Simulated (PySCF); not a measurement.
## Excited-state calculation of C3H10BN

C3H10BN, SMILES [BH3-][NH2+]CC=C, computed with TDDFT PBE0/aug-pcSseg-1, vertical, gas phase, core orbitals frozen in the response (PySCF 2.14.0).

The geometry comes from this level: GFN2-xTB. It belongs to a series of runs on one base structure; here: PBE0/aug-pcSseg-1; 3 states; aux def2-qzvpp-jkfit.

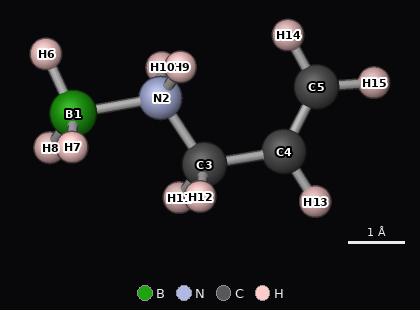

The structure as given in the input (ball-and-stick view, seen at a tilt; atoms are numbered from 1 in the order of the input).

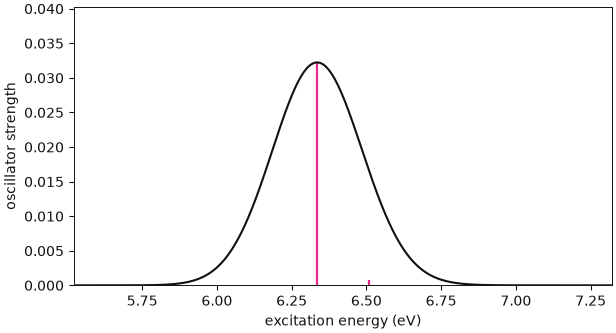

Computed excitations as sticks (degenerate states added up, dark ones marked on the axis), with a Gaussian envelope of 0.35 eV full width at half maximum, scaled to the tallest. Of the 3 states the lowest lies at 6.33 eV (f = 0.019); the strongest line is at 6.33 eV, or 196 nm (f = 0.032, summed over 2 states that lie within 0.004 eV).

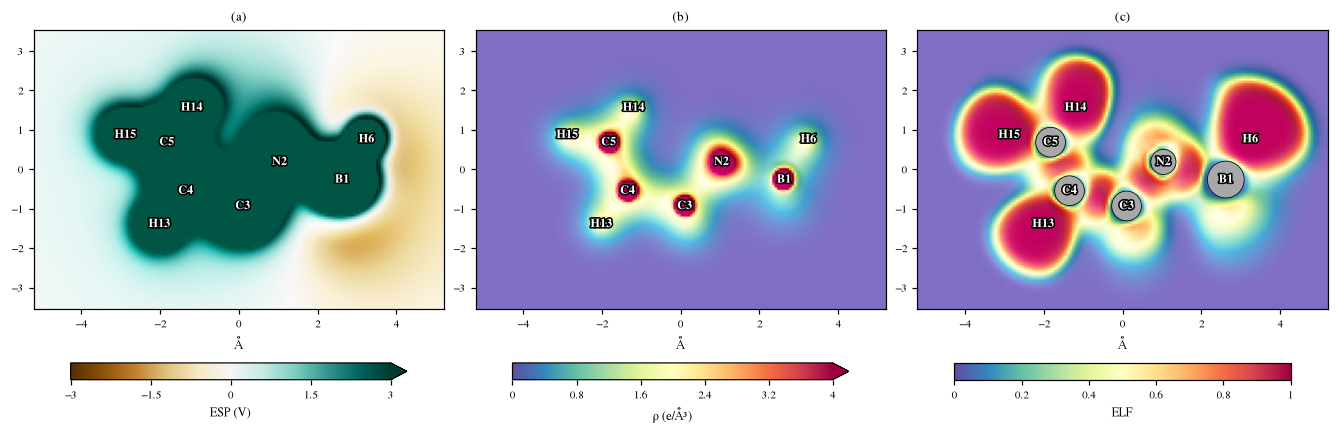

(a) molecular electrostatic potential; (b) total electron density; (c) ELF on the plane of atoms C4, C5 and H14. Grey discs, where drawn, cover atomic cores. Atoms in the plane: B, N, C and H. C–N (1.46 Å): ρ is about 1.9 e/Å³ halfway; the ELF peaks at about 0.95 between the atoms, which marks localised, shared-pair bonding. C–C (1.50 Å): ρ is about 1.7 e/Å³ halfway; the ELF peaks at about 0.95 between the atoms, as expected for localised, shared-pair bonding. C–H (1.08 Å): ρ at the midpoint is about 2 e/Å³; the ELF climbs to about 1 towards the hydrogen, as it does in any bond to H (a covalent bond by its length).

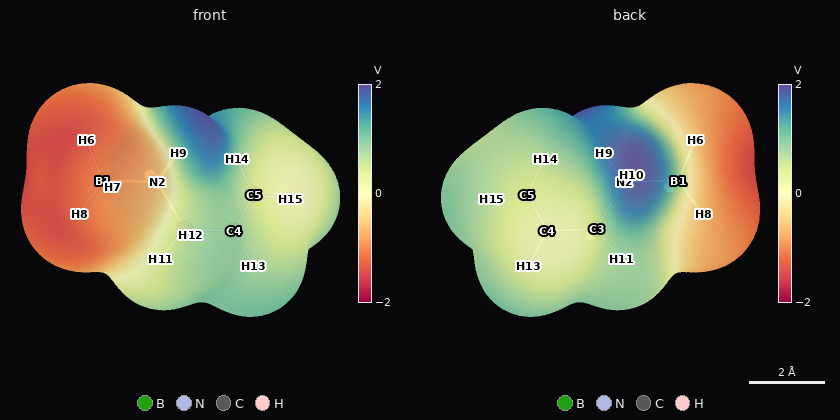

The electrostatic potential painted on the density surface at 0.001 e/bohr³, seen at a tilt and from behind; the colour scale runs from red (negative) to blue (positive). A positive charge is drawn to the negative regions and a negative charge to the positive ones.

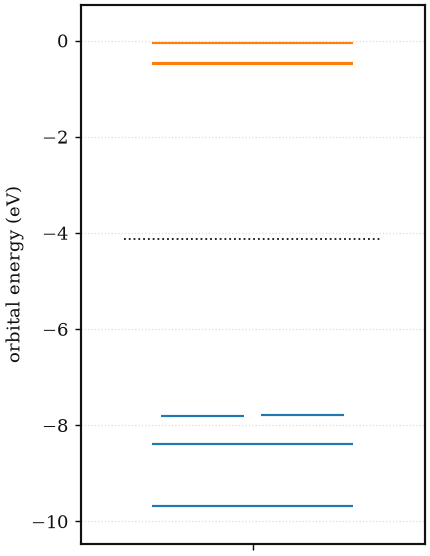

Orbital energies near the frontier; the dotted line parts filled from empty levels, and levels within 0.02 eV of each other stand side by side. Highest filled −7.79 eV, lowest empty −0.49 eV, 7.30 eV apart.

The input and output of the run follow.

### Input file
```
{"job": {"kind": "uv", "xc": "PBE0", "basis": "aug-pcSseg-1", "nstates": 3, "ntriplets": 0, "tda": false, "scf": {"aux": "def2-qzvpp-jkfit"}}, "charge": 0, "multiplicity": 1}
B     -2.236389    -0.088468    -0.124329
N     -0.648011     0.335079    -0.093423
C      0.262461    -0.742669    -0.456281
C      1.713795    -0.370415    -0.454345
C      2.217764     0.810469    -0.146254
H     -2.828256     0.897602     0.191726
H     -2.357841    -0.973634     0.664308
H     -2.467658    -0.426676    -1.243485
H     -0.450576     0.662179     0.847427
H     -0.543879     1.114927    -0.735426
H     -0.023685    -1.102198    -1.449920
H      0.094341    -1.573274     0.236992
H      2.371362    -1.180407    -0.738858
H      1.614212     1.654479     0.146408
H      3.277947     0.990996    -0.172109
```

The first line tells a small driver script what to run in PySCF; the rest is the geometry in Å.

Command:
```bash
OMP_NUM_THREADS=1 python <driver script> task.json out
```

### The program's output
```
final grid: 109544 points
cycle   1  E = -199.5828677573  dE =  3.817e-01  |g| = 4.155e-01  |ddm| = 7.866e+00
cycle   2  E = -199.6007999002  dE = -1.793e-02  |g| = 3.622e-01  |ddm| = 1.782e+00
cycle   3  E = -199.6397080704  dE = -3.891e-02  |g| = 5.752e-02  |ddm| = 7.384e-01
cycle   4  E = -199.6402741238  dE = -5.661e-04  |g| = 3.273e-02  |ddm| = 1.442e-01
cycle   5  E = -199.6405530162  dE = -2.789e-04  |g| = 5.774e-03  |ddm| = 6.471e-02
cycle   6  E = -199.6405601995  dE = -7.183e-06  |g| = 1.977e-03  |ddm| = 1.319e-02
cycle   7  E = -199.6405611242  dE = -9.247e-07  |g| = 3.652e-04  |ddm| = 5.416e-03
cycle   8  E = -199.6405611517  dE = -2.752e-08  |g| = 1.352e-04  |ddm| = 1.089e-03
cycle   9  E = -199.6405611557  dE = -4.060e-09  |g| = 1.715e-05  |ddm| = 2.404e-04
cycle  10  E = -199.6405611558  dE = -7.515e-11  |g| = 3.835e-06  |ddm| = 6.187e-05
converged SCF energy = -199.6405611558

Static polarisability (au): isotropic 65.438, principal 54.142 65.089 77.082

Singlet excitations
state   eV       nm        f      main configurations
  1   6.3323    195.8   0.01894   H->L 0.69, H-1->L 0.16
  2   6.3341    195.7   0.01329   H-1->L 0.70, H->L 0.18
  3   6.5093    190.5   0.00072   H-1->L+1 0.89
```

### Results in brief

- outcome: converged
- total energy: −199.640561 hartree
- HOMO: −7.79 eV
- LUMO: −0.49 eV
- dipole moment: 5.21 D
- mean polarisability: 65.44 a.u.
- lowest excitation: 6.33 eV
- hardware: 1 CPU thread, shared host
- wall time: 42 s
- peak memory: 0.74 GiB

### Notes

Settings chosen away from the usual ones: PBE0/aug-pcSseg-1; 3 states; aux def2-qzvpp-jkfit.

Hardware: one thread of Arm Neoverse N1. The machine was shared with other jobs.
